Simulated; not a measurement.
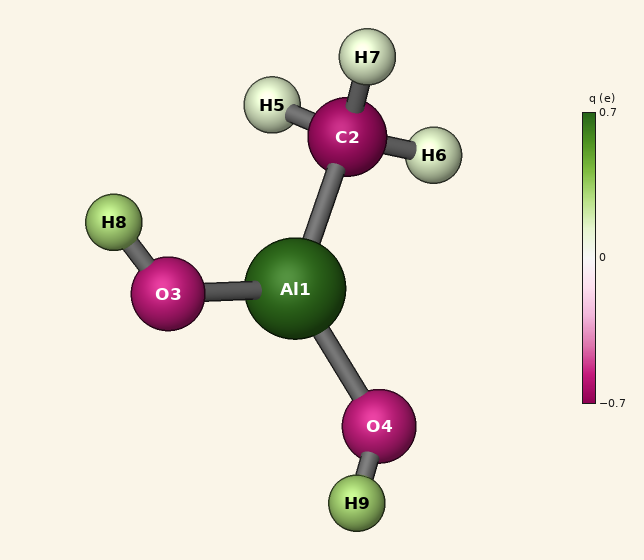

Atoms are coloured by their Mulliken charges. Computed geometry: PBE0-D4/def2-TZVP optimisation. Level of theory: RKS PBE0-D4/def2-TZVP.

> Which atom carries the highest charge (most positive or least negative)?

Al1 (0.67 e).

> And the lowest?

C2 (−0.63 e).

Give the Mulliken charges atom by atom.

```csv
atom,value (e)
Al1,0.67
C2,−0.63
O3,−0.56
O4,−0.55
H5,0.14
H6,0.16
H7,0.14
H8,0.31
H9,0.32
```

Mulliken values depend strongly on the basis set and can even reverse the polarity of a bond.

Timing: the PBE0-D4/def2-TZVP vibrational analysis behind this (9 atoms in its input) took 81 s of wall time on 8 threads of Intel Xeon at 2.5 GHz. The host was shared with other jobs. The program was a development build.
